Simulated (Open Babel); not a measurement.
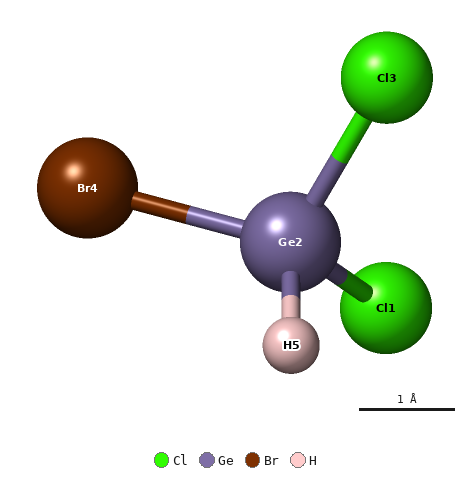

**Figure 1.** The input geometry (ball-and-stick view, seen at a tilt; atoms are numbered from 1 in the order of the input). Sticks mark near contacts.

## GeHBrCl₂: descriptors calculation

The run: descriptors calculation of GeHBrCl₂. Method and program: molecular mechanics, charge models and file handling by Open Babel (Open Babel 3.2.1).

The geometry comes from this level: PBE0-D4/def2-TZVP.

Input (geom.xyz):
```
5
molecule
Cl    -1.148300    -0.088000     1.733300
Ge     0.106100     0.095500     0.023300
Cl     1.281500    -1.672500    -0.130800
Br    -1.201800     0.276800    -1.835600
H      1.012300     1.314600     0.168400
```

Command:
```bash
obprop geom.xyz
```

Log:
```
name             molecule
formula          BrCl2GeH
mol_weight       224.458
exact_mass       223.785
canonical_SMILES Cl[GeH](Br)Cl	molecule

InChI            InChI=1S/BrCl2GeH/c1-4(2)3/h4H

num_atoms        5
num_bonds        4
num_residues     0
num_rotors       0
sequence         -
num_rings        0
logP             1.9563
PSA              0
MR               27.499
$$$$
```

Results in brief:

- outcome: converged
- hardware: 1 thread of Intel Xeon (Sapphire Rapids), 192 GiB of memory available, shared host
- peak memory: 0.071 GiB

The Open Babel run behind this (5 atoms in its input) took 0.04 s on one thread of Intel Xeon Platinum 8488C (Sapphire Rapids). The machine was shared with other jobs.
